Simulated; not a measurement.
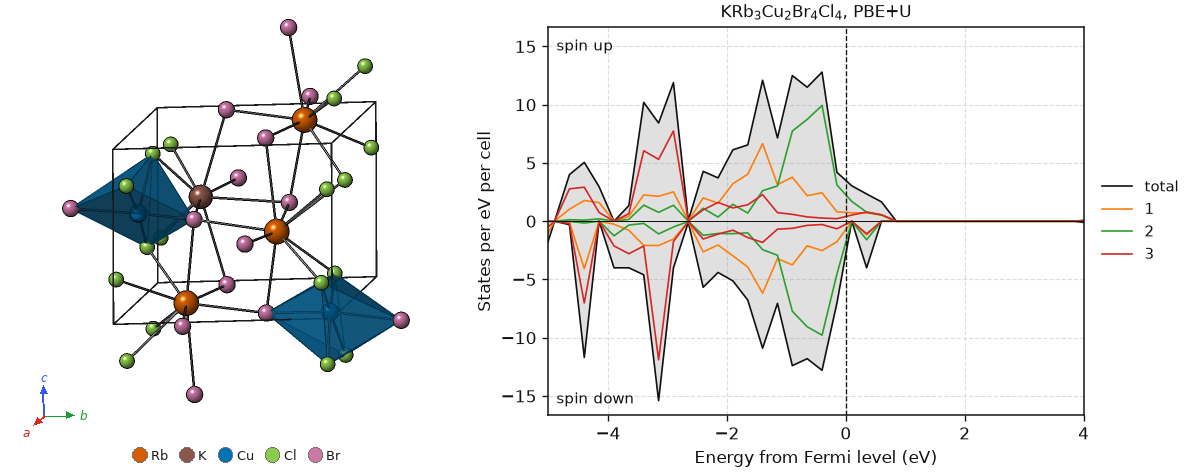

Density of states, beside the structure. Energies are counted from the Fermi level. The partial curves are projected on Löwdin-orthogonalised atomic shells. Spin-down states are drawn negative.

System: KRb₃Cu₂Br₄Cl₄ (defect cell), 14 atoms in the cell, cell charge +1 e; a = 7.21 Å, b = 8.85 Å, c = 7.23 Å, α = 90.94°, β = 89.12°, γ = 113.27°.

Computed with an electronic-structure code: DFT with PBE, PAW plane waves, Ueff = 3.16 eV on Cu d, spin-polarised, 3×3×3 k mesh, 420 eV cutoff, Fermi-Dirac smearing of 0.1 eV.

Q: Assign each number in the legend. The candidates: Br 4p, Cl 3p, Cu 3d.

A: 1 is Cl 3p; 2 is Br 4p; 3 is Cu 3d.

Q: What is the density of states at the Fermi level?

A: It is a metal. The density of states at the Fermi level isn't well fixed here: it changes fast, and within 0.3 eV it runs from 3 to 20 per eV and cell.

The atoms aren't at rest in this cell (largest force 8.1 eV/Å), so the relaxed material can differ. Some starting moments didn't survive the run. The cell carries a charge of +1 e on a uniform background.

The run behind this (14 atoms in its input) took 4.9 min of wall time on 2 threads of AMD EPYC 7R43 (Zen 3), with a peak memory of 1.4 GiB. Launch command: `dft run input.yaml --threads 2 --pin off --max-ram 5120MiB --backend cpu --events-out ev --progress --plain --runs-dir out`. The host was shared with other jobs. The program was a development build.
